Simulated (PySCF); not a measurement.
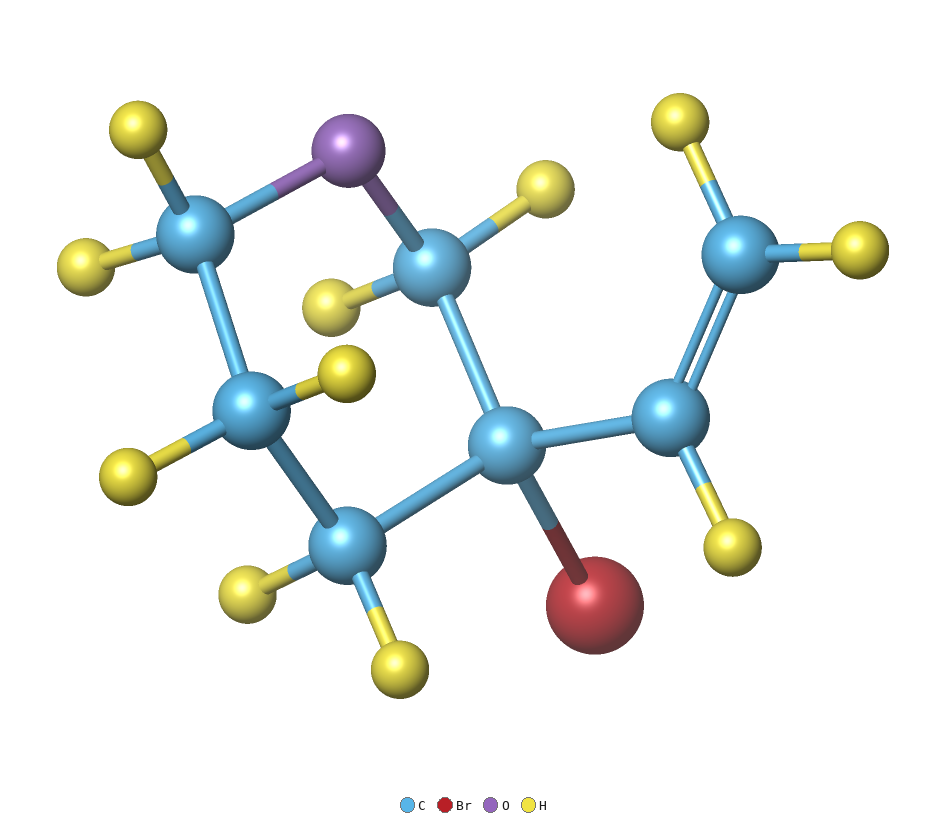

Double and triple bonds are drawn as two and three sticks.

Question: Count the atoms of each element.

Answer: C₇H₁₁BrO, 20 atoms: 7 carbon, 11 hydrogen, 1 bromine and 1 oxygen.

Question: What is its SMILES?

Answer: C=C[C@@]1(Br)CCCOC1

Question: Count the bonded pairs by element.

Answer: 11 C–H, 6 C–C, 2 C–O, 1 C–Br.

Question: Describe its rings.

Answer: Independent rings (smallest set): 1 of 6 members.

The parts below concern this one geometry. Atoms keep their numbers from picture to picture. The geometry was computed by an optimisation with PBE0-D3(BJ)/def2-SVP. No frequency run is at hand to confirm it as a minimum.

**Geometry**

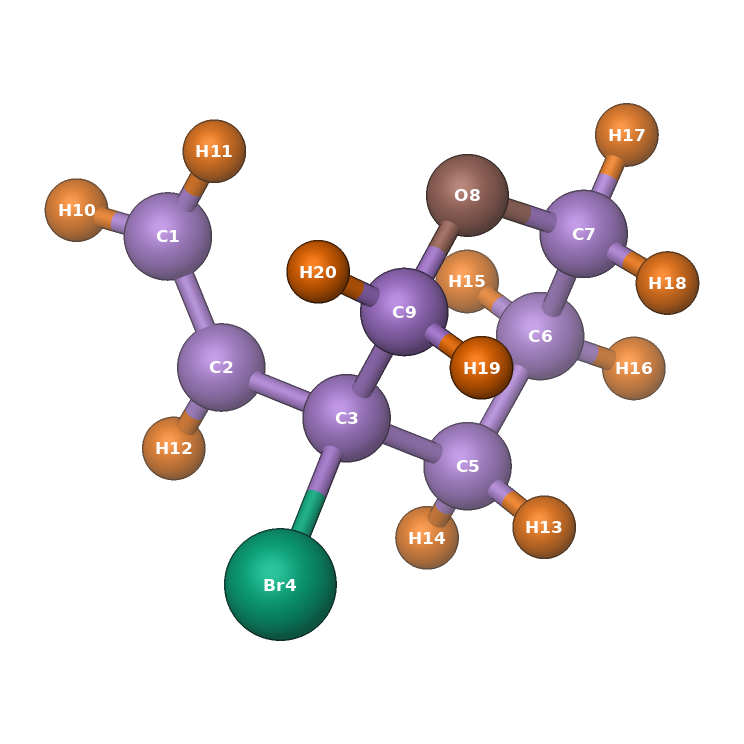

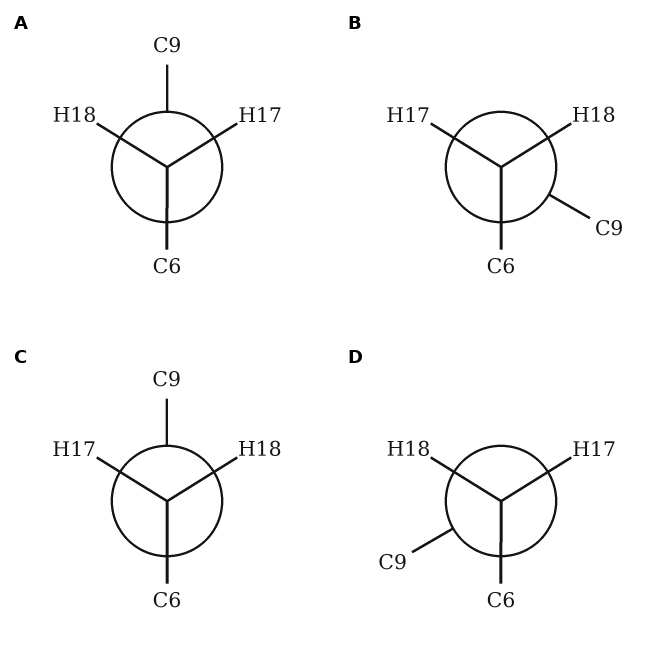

Depth is shown by fading: the farther an atom, the more it takes the colour of the background. Bonds that would overlap in a projection are set slightly apart. No frequency run is at hand to confirm it as a minimum.

Question: Which Newman projection shows the view along C7–O8, with C7 in front?

Answer: D. The torsion angle C6–C7–O8–C9 is 60°, synclinal (gauche).

**Charges**

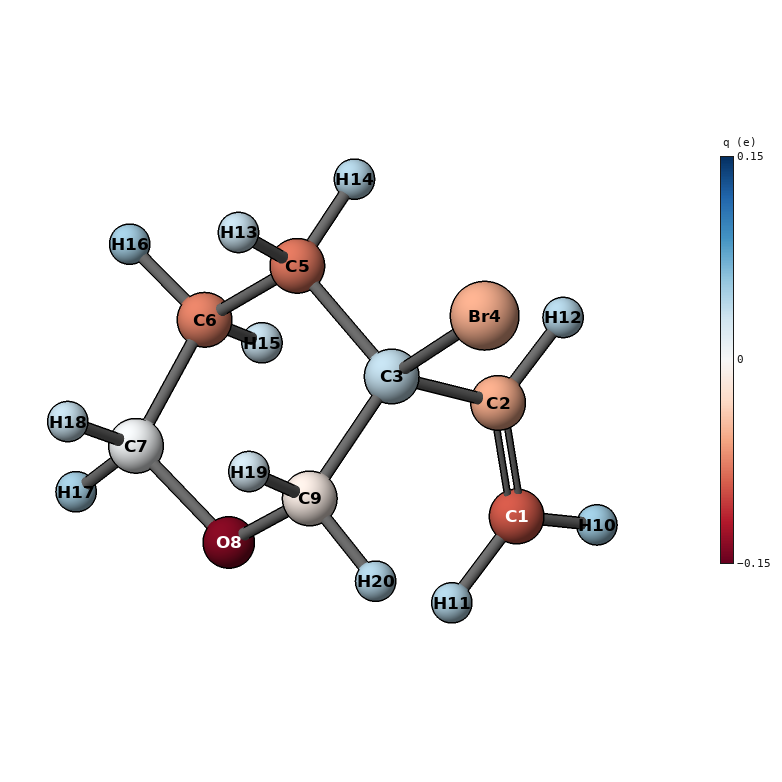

Atoms are coloured by their Hirshfeld charges. No frequency run is at hand to confirm it as a minimum. Method: PBE0/pcSseg-1 in benzene (IEF-PCM) (PySCF 2.14.0).

Give the Hirshfeld charges atom by atom.

| atom | value (e) |
| --- | --- |
| C1 | −0.09 |
| C2 | −0.06 |
| C3 | 0.04 |
| Br4 | −0.05 |
| C5 | −0.08 |
| C6 | −0.07 |
| C7 | 0.00 |
| O8 | −0.14 |
| C9 | −0.01 |
| H10 | 0.05 |
| H11 | 0.04 |
| H12 | 0.04 |
| H13 | 0.03 |
| H14 | 0.04 |
| H15 | 0.03 |
| H16 | 0.05 |
| H17 | 0.05 |
| H18 | 0.03 |
| H19 | 0.03 |
| H20 | 0.04 |

**Bond orders**

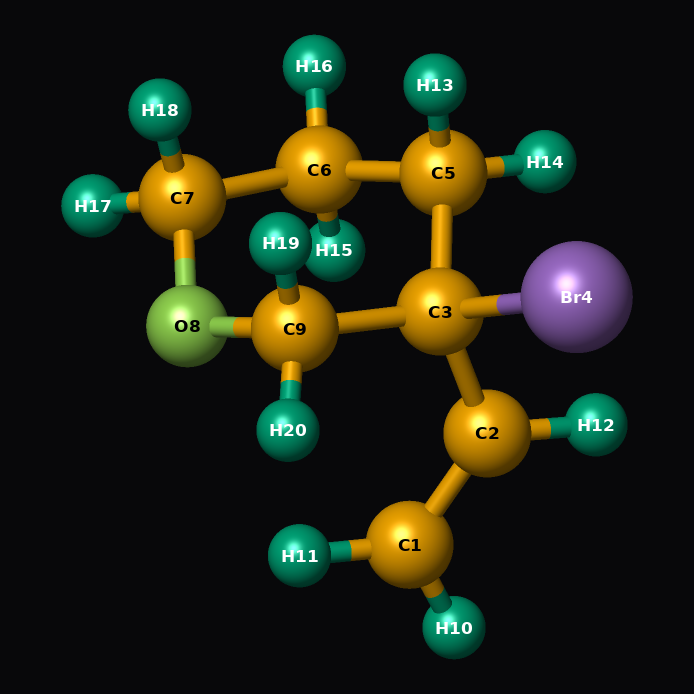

Every bond is drawn as one stick. No frequency run is at hand to confirm it as a minimum. Level of theory: PBE0/pcSseg-1 in benzene (IEF-PCM) (PySCF 2.14.0).

Question: Which bond between heavy atoms has the highest Mayer bond order?

Answer: C1–C2, 1.98, at a length of 1.334 Å.

List the Mayer bond orders of C1–C2, C2–C3, C3–Br4, C3–C5, C3–C9, C5–C6, C6–C7, C7–O8, O8–C9 (bonds between heavy atoms, one of each equivalent set).

```tsv
bond	Mayer order	length (Å)
C1–C2	1.98	1.334
C2–C3	0.93	1.499
C3–Br4	1.03	1.984
C3–C5	0.96	1.529
C3–C9	0.95	1.531
C5–C6	1.02	1.527
C6–C7	1.03	1.520
C7–O8	0.92	1.406
O8–C9	0.93	1.400
```

**Ring current**

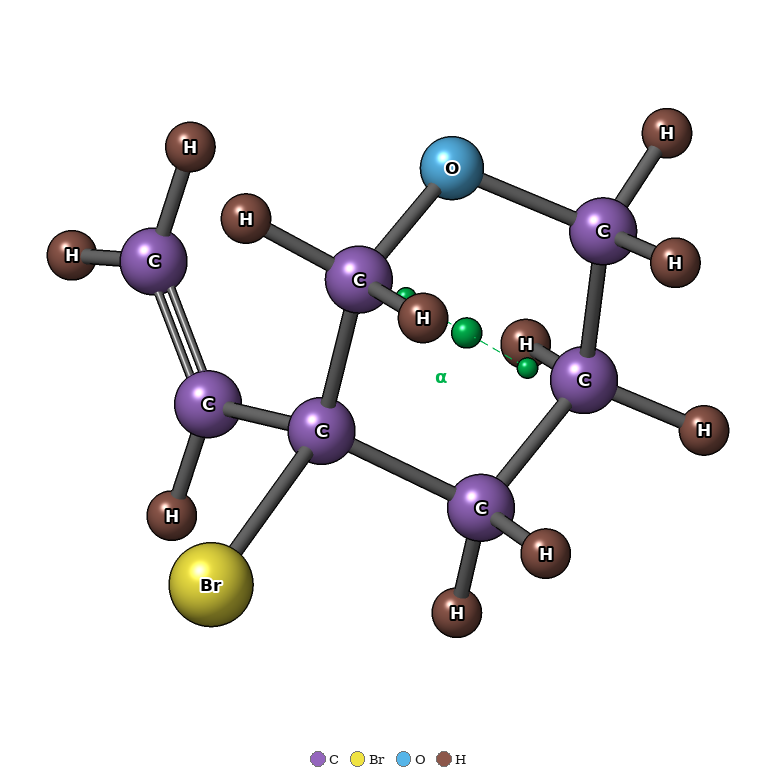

The small points mark where nucleus-independent chemical shifts (NICS) were computed: at the centre of each lettered ring and 1 Å above and below it. No frequency run is at hand to confirm it as a minimum. Level of theory: GIAO PBE0/pcSseg-1 NMR shielding, non-relativistic, IEF-PCM cyclohexane (PySCF 2.14.0).

Give NICS(0), NICS(1) and the out-of-plane component NICS(1)zz for each ring (means of the two sides).

```json
{"ring": "α", "members": "C5O", "NICS(0)": "−2.9", "NICS(1)": "−2.1", "NICS(1)zz": "2.2"}
```

Values in ppm.

Question: What do the values say about the ring currents?

Answer: Ring α: weak, as in a non-aromatic ring. NICS is one index among several.

Wall times with 20 atoms in the input: PBE0/pcSseg-1 NMR shielding (2 runs), 2.1 to 2.3 min each; PBE0-D3(BJ)/def2-SVP geometry optimisation, 5.7 min. They ran on one thread (processor not recorded). Each time covers all that its run computed.
